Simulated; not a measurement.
# H10O3Si4: levels of theory

The task, for H10O3Si4: compare levels of theory; the runs are relaxing the atoms and phonons.

Method: DFT PBE, Gaussian basis def2-SVP, and further levels as typed in the inputs.

**1. The system as given**

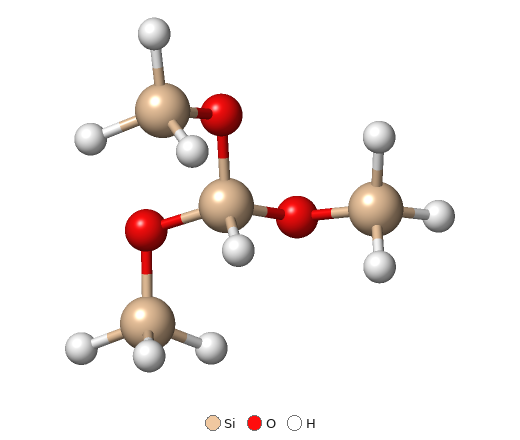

The starting structure, seen from a chosen angle (silicon light orange, oxygen red, hydrogen white).

Structure file:

```xyz
17

Si   -0.0274   -0.1429    0.4745
O    -1.1672    0.7059    1.4485
Si   -0.7560    2.3725    1.3303
O    -0.5630   -1.7680    0.2731
Si   -1.8977   -1.7049   -0.8111
O     1.4978   -0.1511    1.2758
Si    2.6463   -0.7058    0.1209
H     0.0985    0.5143   -0.8440
H    -0.8963    2.8339   -0.0602
H    -1.6712    3.1531    2.1755
H     0.6207    2.5968    1.8008
H    -1.4655   -1.1911   -2.1208
H    -2.4301   -3.0628   -0.9952
H    -2.9662   -0.8543   -0.2619
H     3.9702   -0.7747    0.7564
H     2.7206    0.2299   -1.0127
H     2.2864   -2.0509   -0.3568
```

**2. Relaxing the atoms: H10O3Si4**

Input file input.yaml:

```yaml
crystal:
  periodic: [false, false, false]
  atoms:
    - { symbol: Si, position_ang: [-0.027375, -0.142874, 0.474478] }
    - { symbol: O, position_ang: [-1.16723, 0.70587, 1.448497] }
    - { symbol: Si, position_ang: [-0.755964, 2.372531, 1.330334] }
    - { symbol: O, position_ang: [-0.562987, -1.767969, 0.273136] }
    - { symbol: Si, position_ang: [-1.897675, -1.70491, -0.811066] }
    - { symbol: O, position_ang: [1.497777, -0.151095, 1.275849] }
    - { symbol: Si, position_ang: [2.646324, -0.705806, 0.120862] }
    - { symbol: H, position_ang: [0.098536, 0.514319, -0.844019] }
    - { symbol: H, position_ang: [-0.896342, 2.833915, -0.060179] }
    - { symbol: H, position_ang: [-1.671223, 3.153097, 2.175505] }
    - { symbol: H, position_ang: [0.620711, 2.596779, 1.800795] }
    - { symbol: H, position_ang: [-1.465487, -1.191099, -2.120769] }
    - { symbol: H, position_ang: [-2.43009, -3.062816, -0.995235] }
    - { symbol: H, position_ang: [-2.966166, -0.854267, -0.261898] }
    - { symbol: H, position_ang: [3.970173, -0.774746, 0.756445] }
    - { symbol: H, position_ang: [2.720641, 0.229934, -1.012707] }
    - { symbol: H, position_ang: [2.286376, -2.050863, -0.35675] }
basis:
  gaussian: { orbitals: def2-SVP }
hamiltonian:
  xc: pbe
relax:
  f_tol: 0.003
  max_steps: 150
output:
  orbitals: {}
```

Run with:

```console
$ dft run input.yaml --threads 4 --pin off --max-ram 10240MiB --backend cpu --events-out ev --progress --plain --runs-dir out
```

Output:

```text
Warning: RAYON_NUM_THREADS=4 ignored (pool sized by the plan → 4); use --threads N
The last accepted step is kept in <dir> (removed where the run ends without a failure and the disk answers)
Engine: dft, aarch64-unknown-linux-gnu
Functional definition: PBE
  parameter kappa = 0.804
  parameter beta = 0.06672455060314922
  exchange = pbe_x(kappa = kappa, mu = beta*pi^2/3)
  correlation = pbe_c(beta = beta)
1793 factors; their error is unknown
mean field evaluation 1: about -37768.3878 eV, gradient 8.5e1 eV
mean field evaluation 2: about -37691.6361 eV, gradient 2.1e2 eV
mean field evaluation 4: about -37781.2788 eV, gradient 6.3e0 eV
mean field evaluation 8: about -37781.4115 eV, gradient 2.8e-1 eV
mean field evaluation 16: about -37781.2757 eV, gradient 1.4e-4 eV
mean field -37781.27567012 eV, -1388.4362718083 hartree, gradient 5.0e-5 eV, S^2 0.000000; 0 other end points of the search recorded, 0 dependent functions left out
the calculation of the forces begins
reference -37781.27572089 eV, -1388.4362736741 hartree; 45, 45 occupied and 119, 119 virtual orbitals, 1793 factors
relax step   1: F+E_penalty+E_count = -37781.27567012 eV  Δ(F+E_penalty+E_count) = +0.000e0 eV  max|allowed force component| = 2.296e0 eV/Å  Δτ_max = 0.0000 Å  (28 SCF iters, accepted)
these checks for a lower state are left out or cut short: starts, cluster_reference, orbital_swaps, neighbouring_geometries, increment
1793 factors; their error is unknown
mean field -37781.76016841 eV, -1388.4540767922 hartree, gradient 1.2e-5 eV, S^2 0.000000; 0 other end points of the search recorded, 0 dependent functions left out
the calculation of the forces begins
reference -37781.76022096 eV, -1388.4540787233 hartree; 45, 45 occupied and 119, 119 virtual orbitals, 1793 factors
relax step   2: F+E_penalty+E_count = -37781.76016841 eV  Δ(F+E_penalty+E_count) = -4.845e-1 eV  max|allowed force component| = 1.365e0 eV/Å  Δτ_max = 0.1437 Å  (28 SCF iters, accepted)
these checks for a lower state are left out or cut short: starts, cluster_reference, orbital_swaps, neighbouring_geometries, increment
1793 factors; their error is unknown
mean field evaluation 32: about -37782.0766 eV, gradient 2.1e-5 eV
mean field -37782.07662369 eV, -1388.4657063093 hartree, gradient 2.1e-5 eV, S^2 0.000000; 0 other end points of the search recorded, 0 dependent functions left out
the calculation of the forces begins
reference -37782.07667723 eV, -1388.4657082767 hartree; 45, 45 occupied and 119, 119 virtual orbitals, 1793 factors
relax step   3: F+E_penalty+E_count = -37782.07662369 eV  Δ(F+E_penalty+E_count) = -3.165e-1 eV  max|allowed force component| = 4.161e-1 eV/Å  Δτ_max = 0.1956 Å  (33 SCF iters, accepted)
[... from here on, the SCF cycles and remarks between the steps are left out ...]
relax step   4: F+E_penalty+E_count = -37782.23744481 eV  Δ(F+E_penalty+E_count) = -1.608e-1 eV  max|allowed force component| = 2.449e-1 eV/Å  Δτ_max = 0.2000 Å  (33 SCF iters, accepted)
relax step   5: F+E_penalty+E_count = -37782.30645534 eV  Δ(F+E_penalty+E_count) = -6.901e-2 eV  max|allowed force component| = 1.297e-1 eV/Å  Δτ_max = 0.2000 Å  (33 SCF iters, accepted)
relax step   6: F+E_penalty+E_count = -37782.30015778 eV  Δ(F+E_penalty+E_count) = +6.298e-3 eV  max|allowed force component| = 7.013e-1 eV/Å  Δτ_max = 0.1690 Å  (27 SCF iters, rejected (line search))
relax step   7: F+E_penalty+E_count = -37782.32289722 eV  Δ(F+E_penalty+E_count) = -1.644e-2 eV  max|allowed force component| = 3.574e-2 eV/Å  Δτ_max = 0.0845 Å  (28 SCF iters, accepted)
relax step   8: F+E_penalty+E_count = -37782.33293050 eV  Δ(F+E_penalty+E_count) = -1.003e-2 eV  max|allowed force component| = 7.447e-2 eV/Å  Δτ_max = 0.0988 Å  (28 SCF iters, accepted)
relax step   9: F+E_penalty+E_count = -37782.32852968 eV  Δ(F+E_penalty+E_count) = +4.401e-3 eV  max|allowed force component| = 2.326e-1 eV/Å  Δτ_max = 0.1462 Å  (27 SCF iters, rejected (line search))
relax step  10: F+E_penalty+E_count = -37782.33604489 eV  Δ(F+E_penalty+E_count) = -3.114e-3 eV  max|allowed force component| = 2.309e-1 eV/Å  Δτ_max = 0.0731 Å  (28 SCF iters, accepted)
relax step  11: F+E_penalty+E_count = -37782.34224108 eV  Δ(F+E_penalty+E_count) = -6.196e-3 eV  max|allowed force component| = 6.008e-2 eV/Å  Δτ_max = 0.0732 Å  (28 SCF iters, accepted)
relax step  12: F+E_penalty+E_count = -37782.34360392 eV  Δ(F+E_penalty+E_count) = -1.363e-3 eV  max|allowed force component| = 8.695e-2 eV/Å  Δτ_max = 0.0559 Å  (28 SCF iters, accepted)
relax step  13: F+E_penalty+E_count = -37782.34496494 eV  Δ(F+E_penalty+E_count) = -1.361e-3 eV  max|allowed force component| = 7.560e-2 eV/Å  Δτ_max = 0.0292 Å  (28 SCF iters, accepted)
relax step  14: F+E_penalty+E_count = -37782.34967649 eV  Δ(F+E_penalty+E_count) = -4.712e-3 eV  max|allowed force component| = 7.391e-2 eV/Å  Δτ_max = 0.1063 Å  (26 SCF iters, accepted)
relax step  15: F+E_penalty+E_count = -37782.34393485 eV  Δ(F+E_penalty+E_count) = +5.742e-3 eV  max|allowed force component| = 2.464e-1 eV/Å  Δτ_max = 0.1985 Å  (27 SCF iters, rejected (line search))
relax step  16: F+E_penalty+E_count = -37782.35932296 eV  Δ(F+E_penalty+E_count) = -9.646e-3 eV  max|allowed force component| = 8.826e-2 eV/Å  Δτ_max = 0.0992 Å  (28 SCF iters, accepted)
relax step  17: F+E_penalty+E_count = -37782.36555445 eV  Δ(F+E_penalty+E_count) = -6.231e-3 eV  max|allowed force component| = 7.583e-2 eV/Å  Δτ_max = 0.0998 Å  (28 SCF iters, accepted)
relax step  18: F+E_penalty+E_count = -37782.36708521 eV  Δ(F+E_penalty+E_count) = -1.531e-3 eV  max|allowed force component| = 1.069e-1 eV/Å  Δτ_max = 0.0854 Å  (28 SCF iters, accepted)
relax step  19: F+E_penalty+E_count = -37782.36942041 eV  Δ(F+E_penalty+E_count) = -2.335e-3 eV  max|allowed force component| = 1.112e-1 eV/Å  Δτ_max = 0.0357 Å  (29 SCF iters, accepted)
relax step  20: F+E_penalty+E_count = -37782.37453894 eV  Δ(F+E_penalty+E_count) = -5.119e-3 eV  max|allowed force component| = 4.688e-2 eV/Å  Δτ_max = 0.0598 Å  (28 SCF iters, accepted)
relax step  21: F+E_penalty+E_count = -37782.37939545 eV  Δ(F+E_penalty+E_count) = -4.857e-3 eV  max|allowed force component| = 9.463e-2 eV/Å  Δτ_max = 0.1201 Å  (27 SCF iters, accepted)
relax step  22: F+E_penalty+E_count = -37782.36974350 eV  Δ(F+E_penalty+E_count) = +9.652e-3 eV  max|allowed force component| = 4.373e-1 eV/Å  Δτ_max = 0.1995 Å  (28 SCF iters, rejected (line search))
relax step  23: F+E_penalty+E_count = -37782.38075711 eV  Δ(F+E_penalty+E_count) = -1.362e-3 eV  max|allowed force component| = 2.050e-1 eV/Å  Δτ_max = 0.0543 Å  (28 SCF iters, accepted)
relax step  24: F+E_penalty+E_count = -37782.38504043 eV  Δ(F+E_penalty+E_count) = -4.283e-3 eV  max|allowed force component| = 1.020e-1 eV/Å  Δτ_max = 0.0890 Å  (28 SCF iters, accepted)
relax step  25: F+E_penalty+E_count = -37782.38352996 eV  Δ(F+E_penalty+E_count) = +1.510e-3 eV  max|allowed force component| = 1.950e-1 eV/Å  Δτ_max = 0.1489 Å  (26 SCF iters, rejected (line search))
relax step  26: F+E_penalty+E_count = -37782.38758099 eV  Δ(F+E_penalty+E_count) = -2.541e-3 eV  max|allowed force component| = 7.442e-2 eV/Å  Δτ_max = 0.0725 Å  (27 SCF iters, accepted)
relax step  27: F+E_penalty+E_count = -37782.38952700 eV  Δ(F+E_penalty+E_count) = -1.946e-3 eV  max|allowed force component| = 5.050e-2 eV/Å  Δτ_max = 0.0733 Å  (28 SCF iters, accepted)
relax step  28: F+E_penalty+E_count = -37782.39080163 eV  Δ(F+E_penalty+E_count) = -1.275e-3 eV  max|allowed force component| = 1.024e-1 eV/Å  Δτ_max = 0.1105 Å  (27 SCF iters, accepted)
relax step  29: F+E_penalty+E_count = -37782.39296265 eV  Δ(F+E_penalty+E_count) = -2.161e-3 eV  max|allowed force component| = 7.336e-2 eV/Å  Δτ_max = 0.0129 Å  (29 SCF iters, accepted)
relax step  30: F+E_penalty+E_count = -37782.39551756 eV  Δ(F+E_penalty+E_count) = -2.555e-3 eV  max|allowed force component| = 4.417e-3 eV/Å  Δτ_max = 0.0485 Å  (28 SCF iters, accepted)
relax step  31: F+E_penalty+E_count = -37782.39827304 eV  Δ(F+E_penalty+E_count) = -2.755e-3 eV  max|allowed force component| = 4.736e-2 eV/Å  Δτ_max = 0.1211 Å  (27 SCF iters, accepted)
relax step  32: F+E_penalty+E_count = -37782.39586214 eV  Δ(F+E_penalty+E_count) = +2.411e-3 eV  max|allowed force component| = 1.609e-1 eV/Å  Δτ_max = 0.1972 Å  (27 SCF iters, rejected (line search))
relax step  33: F+E_penalty+E_count = -37782.40079981 eV  Δ(F+E_penalty+E_count) = -2.527e-3 eV  max|allowed force component| = 3.220e-2 eV/Å  Δτ_max = 0.0981 Å  (28 SCF iters, accepted)
relax step  34: F+E_penalty+E_count = -37782.40193108 eV  Δ(F+E_penalty+E_count) = -1.131e-3 eV  max|allowed force component| = 5.808e-2 eV/Å  Δτ_max = 0.0977 Å  (28 SCF iters, accepted)
relax step  35: F+E_penalty+E_count = -37782.40294859 eV  Δ(F+E_penalty+E_count) = -1.018e-3 eV  max|allowed force component| = 8.487e-2 eV/Å  Δτ_max = 0.0836 Å  (29 SCF iters, accepted)
relax step  36: F+E_penalty+E_count = -37782.40433382 eV  Δ(F+E_penalty+E_count) = -1.385e-3 eV  max|allowed force component| = 5.506e-2 eV/Å  Δτ_max = 0.0193 Å  (29 SCF iters, accepted)
relax step  37: F+E_penalty+E_count = -37782.40603307 eV  Δ(F+E_penalty+E_count) = -1.699e-3 eV  max|allowed force component| = 2.323e-2 eV/Å  Δτ_max = 0.0524 Å  (28 SCF iters, accepted)
relax step  38: F+E_penalty+E_count = -37782.40780359 eV  Δ(F+E_penalty+E_count) = -1.771e-3 eV  max|allowed force component| = 3.214e-2 eV/Å  Δτ_max = 0.0852 Å  (28 SCF iters, accepted)
relax step  39: F+E_penalty+E_count = -37782.40315440 eV  Δ(F+E_penalty+E_count) = +4.649e-3 eV  max|allowed force component| = 1.712e-1 eV/Å  Δτ_max = 0.1835 Å  (27 SCF iters, rejected (line search))
relax step  40: F+E_penalty+E_count = -37782.40432891 eV  Δ(F+E_penalty+E_count) = +3.475e-3 eV  max|allowed force component| = 3.283e-1 eV/Å  Δτ_max = 0.0183 Å  (30 SCF iters, rejected (line search))
relax step  41: F+E_penalty+E_count = -37782.40811625 eV  Δ(F+E_penalty+E_count) = -3.127e-4 eV  max|allowed force component| = 5.733e-3 eV/Å  Δτ_max = 0.0090 Å  (23 SCF iters, accepted)
relax step  42: F+E_penalty+E_count = -37782.40928798 eV  Δ(F+E_penalty+E_count) = -1.172e-3 eV  max|allowed force component| = 3.492e-2 eV/Å  Δτ_max = 0.0844 Å  (29 SCF iters, accepted)
relax step  43: F+E_penalty+E_count = -37782.40922606 eV  Δ(F+E_penalty+E_count) = +6.191e-5 eV  max|allowed force component| = 7.182e-2 eV/Å  Δτ_max = 0.0932 Å  (28 SCF iters, rejected (line search))
relax step  44: F+E_penalty+E_count = -37782.40995338 eV  Δ(F+E_penalty+E_count) = -6.654e-4 eV  max|allowed force component| = 2.257e-2 eV/Å  Δτ_max = 0.0453 Å  (28 SCF iters, accepted)
relax step  45: F+E_penalty+E_count = -37782.41056091 eV  Δ(F+E_penalty+E_count) = -6.075e-4 eV  max|allowed force component| = 3.872e-2 eV/Å  Δτ_max = 0.0739 Å  (28 SCF iters, accepted)
relax step  46: F+E_penalty+E_count = -37782.41080834 eV  Δ(F+E_penalty+E_count) = -2.474e-4 eV  max|allowed force component| = 3.892e-2 eV/Å  Δτ_max = 0.0408 Å  (28 SCF iters, accepted)
relax step  47: F+E_penalty+E_count = -37782.41107388 eV  Δ(F+E_penalty+E_count) = -2.655e-4 eV  max|allowed force component| = 3.423e-2 eV/Å  Δτ_max = 0.0123 Å  (29 SCF iters, accepted)
relax step  48: F+E_penalty+E_count = -37782.41143159 eV  Δ(F+E_penalty+E_count) = -3.577e-4 eV  max|allowed force component| = 2.545e-2 eV/Å  Δτ_max = 0.0276 Å  (29 SCF iters, accepted)
relax step  49: F+E_penalty+E_count = -37782.41162286 eV  Δ(F+E_penalty+E_count) = -1.913e-4 eV  max|allowed force component| = 2.792e-2 eV/Å  Δτ_max = 0.0335 Å  (28 SCF iters, accepted)
relax step  50: F+E_penalty+E_count = -37782.41173277 eV  Δ(F+E_penalty+E_count) = -1.099e-4 eV  max|allowed force component| = 1.707e-2 eV/Å  Δτ_max = 0.0455 Å  (28 SCF iters, accepted)
relax step  51: F+E_penalty+E_count = -37782.41177378 eV  Δ(F+E_penalty+E_count) = -4.101e-5 eV  max|allowed force component| = 1.212e-2 eV/Å  Δτ_max = 0.0026 Å  (22 SCF iters, accepted)
relax step  52: F+E_penalty+E_count = -37782.41179000 eV  Δ(F+E_penalty+E_count) = -1.622e-5 eV  max|allowed force component| = 3.095e-3 eV/Å  Δτ_max = 0.0052 Å  (22 SCF iters, accepted)
these checks for a lower state are left out or cut short: starts, cluster_reference, orbital_swaps, neighbouring_geometries, increment
1793 factors; their error is unknown
mean field -37782.41179276 eV, -1388.4780235455 hartree, gradient 1.2e-5 eV, S^2 0.000000; 0 other end points of the search recorded, 0 dependent functions left out
the calculation of the forces begins
reference -37782.41184714 eV, -1388.4780255440 hartree; 45, 45 occupied and 119, 119 virtual orbitals, 1793 factors
relax step  53: F+E_penalty+E_count = -37782.41179276 eV  Δ(F+E_penalty+E_count) = -2.763e-6 eV  max|allowed force component| = 2.307e-3 eV/Å  Δτ_max = 0.0037 Å  (22 SCF iters, accepted)
1793 factors; their error is unknown
mean field evaluation 384: about -37768.8168 eV, gradient 8.8e1 eV
mean field -37782.41179276 eV, -1388.4780235455 hartree, gradient 1.2e-5 eV, S^2 0.000000; 1 other end points of the search recorded, 0 dependent functions left out
the calculation of the forces begins
reference -37782.41184714 eV, -1388.4780255440 hartree; 45, 45 occupied and 119, 119 virtual orbitals, 1793 factors
Total energy: -37782.41184714 eV, -1388.4780255440 hartree
Atom 0 at     0.096879     0.505290    -0.827157 Å, force    -0.000703     0.000569    -0.000186 eV/Å
Atom 1 at    -0.903754     1.400175     0.152131 Å, force     0.001062    -0.001487    -0.000549 eV/Å
Atom 2 at    -0.852085     2.316162     1.561681 Å, force    -0.002307    -0.000842    -0.000070 eV/Å
Atom 3 at    -0.543108    -1.015997    -1.019408 Å, force     0.001189     0.000595     0.000893 eV/Å
Atom 4 at    -1.926287    -1.894218    -0.639772 Å, force     0.001267    -0.001315    -0.000663 eV/Å
Atom 5 at     1.593709     0.384209    -0.116084 Å, force    -0.001043     0.000672     0.000142 eV/Å
Atom 6 at     2.709717    -0.780096     0.360665 Å, force     0.000215     0.000977     0.000480 eV/Å
Atom 7 at     0.223907     1.166769    -2.152595 Å, force    -0.000028     0.000059    -0.000012 eV/Å
Atom 8 at     0.074420     3.489335     1.397715 Å, force     0.001098     0.000685     0.000016 eV/Å
Atom 9 at    -2.244242     2.808879     1.824834 Å, force    -0.001186     0.001356    -0.000377 eV/Å
Atom 10 at    -0.390214     1.480371     2.723957 Å, force     0.001889    -0.000370     0.000828 eV/Å
Atom 11 at    -3.138798    -1.276301    -1.279777 Å, force    -0.001023     0.000926    -0.000025 eV/Å
Atom 12 at    -1.732055    -3.283810    -1.170282 Å, force     0.000098    -0.001152    -0.000989 eV/Å
Atom 13 at    -2.128992    -1.952015     0.849641 Å, force    -0.000860     0.001002     0.001194 eV/Å
Atom 14 at     3.871580    -0.058676     0.976930 Å, force     0.001065     0.000693     0.000221 eV/Å
Atom 15 at     3.183121    -1.576845    -0.823671 Å, force     0.000053    -0.001046    -0.001215 eV/Å
Atom 16 at     2.106201    -1.713229     1.374469 Å, force    -0.000786    -0.001322     0.000312 eV/Å
Dipole moment:    -0.008732    -0.047075     0.095154 e Å
```

Run time: 2.3 min. Hardware: 4 threads of Arm Neoverse V1, shared host; peak memory 0.25 GiB.

Step by step:

```csv
step,energy from step 1 (eV),largest force component (eV/Å)
1,0.0000,2.2957
2,-0.4845,1.3645
3,-0.8010,0.4161
4,-0.9618,0.2449
5,-1.0308,0.1297
6,-1.0245,0.7013
7,-1.0472,0.0357
8,-1.0573,0.0745
9,-1.0529,0.2326
10,-1.0604,0.2309
11,-1.0666,0.0601
12,-1.0679,0.0869
13,-1.0693,0.0756
14,-1.0740,0.0739
15,-1.0683,0.2464
16,-1.0837,0.0883
17,-1.0899,0.0758
18,-1.0914,0.1069
19,-1.0938,0.1112
20,-1.0989,0.0469
21,-1.1037,0.0946
22,-1.0941,0.4373
23,-1.1051,0.2050
24,-1.1094,0.1020
25,-1.1079,0.1950
26,-1.1119,0.0744
27,-1.1139,0.0505
28,-1.1151,0.1024
29,-1.1173,0.0734
30,-1.1198,0.0044
31,-1.1226,0.0474
32,-1.1202,0.1609
33,-1.1251,0.0322
34,-1.1263,0.0581
35,-1.1273,0.0849
36,-1.1287,0.0551
37,-1.1304,0.0232
38,-1.1321,0.0321
39,-1.1275,0.1712
40,-1.1287,0.3283
41,-1.1324,0.0057
42,-1.1336,0.0349
43,-1.1336,0.0718
44,-1.1343,0.0226
45,-1.1349,0.0387
46,-1.1351,0.0389
47,-1.1354,0.0342
48,-1.1358,0.0254
49,-1.1360,0.0279
50,-1.1361,0.0171
51,-1.1361,0.0121
52,-1.1361,0.0031
53,-1.1361,0.0023
```

Step 1 is the start. Steps 6, 9, 15, 22, 25, 32, 39, 40 and more were tried and not accepted.

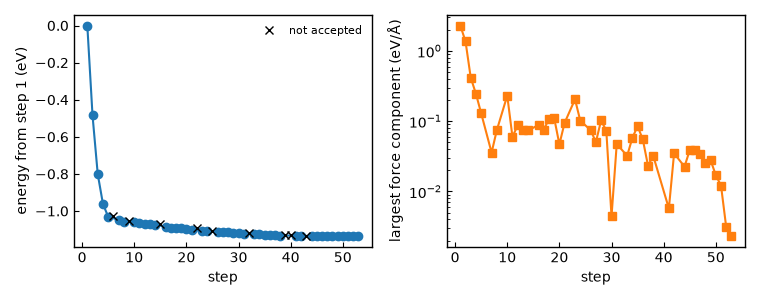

Energy and largest force along the relaxation.

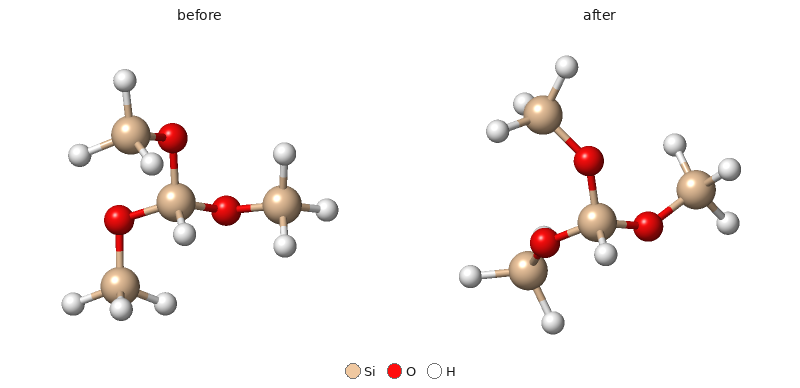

The structure before (left) and after (right) the relaxation, drawn at the same scale.

Before: Bond lengths (14 of 16 bonds, heavy atoms first): Si1–O2 1.723 Å, O2–Si3 1.721 Å, Si1–O4 1.723 Å, O4–Si5 1.721 Å, Si1–O6 1.723 Å, O6–Si7 1.721 Å, Si1–H8 1.479 Å, Si3–H9 1.472 Å, Si3–H10 1.470 Å, Si3–H11 1.472 Å, Si5–H12 1.472 Å, Si5–H13 1.470 Å, Si5–H14 1.472 Å, Si7–H15 1.470 Å. Angles (14 of 27 angles, heavy atoms first): Si1–O2–Si3 106.3°, O2–Si1–O4 109.0°, O2–Si1–O6 109.0°, O4–Si1–O6 109.0°, Si1–O4–Si5 106.3°, Si1–O6–Si7 106.3°, O2–Si1–H8 110.0°, O4–Si1–H8 110.0°, O6–Si1–H8 110.0°, O2–Si3–H9 110.2°, O2–Si3–H10 109.0°, O2–Si3–H11 110.4°, O4–Si5–H12 110.2°, O4–Si5–H13 109.0°.

After: Bond lengths (14 of 16 bonds, heavy atoms first): Si1–O2 1.662 Å, O2–Si3 1.682 Å, Si1–O4 1.662 Å, O4–Si5 1.682 Å, Si1–O6 1.662 Å, O6–Si7 1.682 Å, Si1–H8 1.487 Å, Si3–H9 1.504 Å, Si3–H10 1.500 Å, Si3–H11 1.504 Å, Si5–H12 1.504 Å, Si5–H13 1.500 Å, Si5–H14 1.504 Å, Si7–H15 1.500 Å. Angles (14 of 27 angles, heavy atoms first): Si1–O2–Si3 140.2°, O2–Si1–O4 109.2°, O2–Si1–O6 109.2°, O4–Si1–O6 109.3°, Si1–O4–Si5 140.2°, Si1–O6–Si7 140.3°, O2–Si1–H8 109.7°, O4–Si1–H8 109.7°, O6–Si1–H8 109.7°, O2–Si3–H9 110.6°, O2–Si3–H10 107.3°, O2–Si3–H11 110.8°, O4–Si5–H12 110.6°, O4–Si5–H13 107.3°.

(Part 1 of 3 ends here.)
